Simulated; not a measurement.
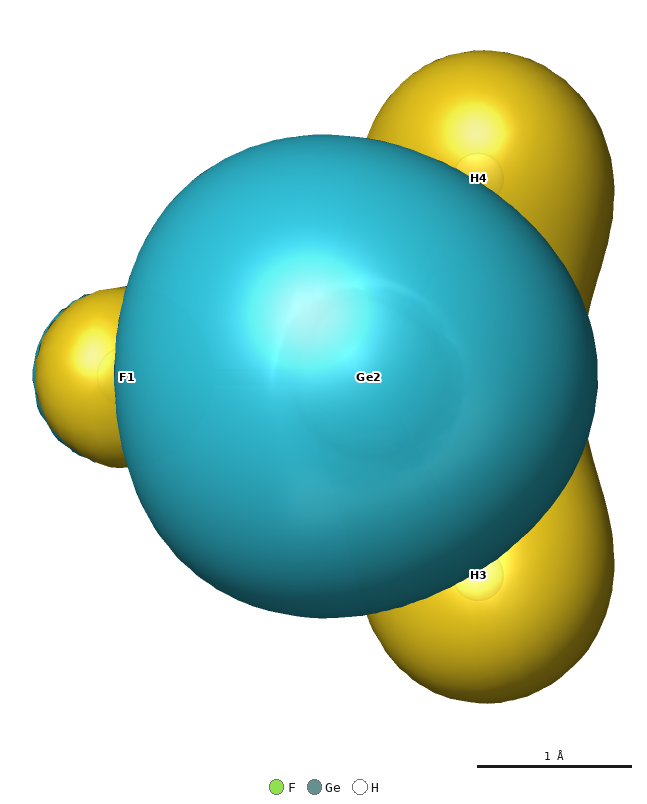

Figure 1: FGeH$_{2}$ (doublet). The LUMO (β) at ±0.1 Å⁻³ᐟ² (yellow and cyan are the two phases), seen across its widest extent.

Level of theory: UKS PBE0-D4/def2-SVP.

Input

```
crystal:
  periodic: [false, false, false]
  atoms:
    - { symbol: F, position_ang: [0.1704, -0.6342, 1.5112] }
    - { symbol: Ge, position_ang: [0.2764, -0.2129, -0.2087] }
    - { symbol: H, position_ang: [-1.0884, -0.5166, -0.9454] }
    - { symbol: H, position_ang: [0.6971, 1.3033, -0.3773] }
magnetization:
  spin_polarized: true
  initial_magnetization: 1
basis:
  gaussian: { orbitals: def2-SVP }
hamiltonian:
  xc: pbe0
  dispersion: d4
relax:
  f_tol: 0.02
  max_steps: 40
output:
  orbitals: {}
```

Run with:

```sh
dft run input.yaml --threads 1 --pin off --max-ram 2048MiB --backend cpu --events-out ev --progress --plain --runs-dir out
```

The fields are those of the run's last geometry, not of the input's.

Where does this orbital lie, and at what energy?

By Hirshfeld shares it lies mainly on Ge2 (about 75 %), H3 (about 10 %), H4 (about 10 %) and F1 (about 5 %). Its energy is −3.13 eV.

Cost: the PBE0-D4/def2-SVP relaxation behind this (4 atoms in its input) took 23 s (wall time) on one thread of Arm Neoverse N1, with a peak memory of 0.15 GiB. The host was shared, so the time is rough. The program was a development build.
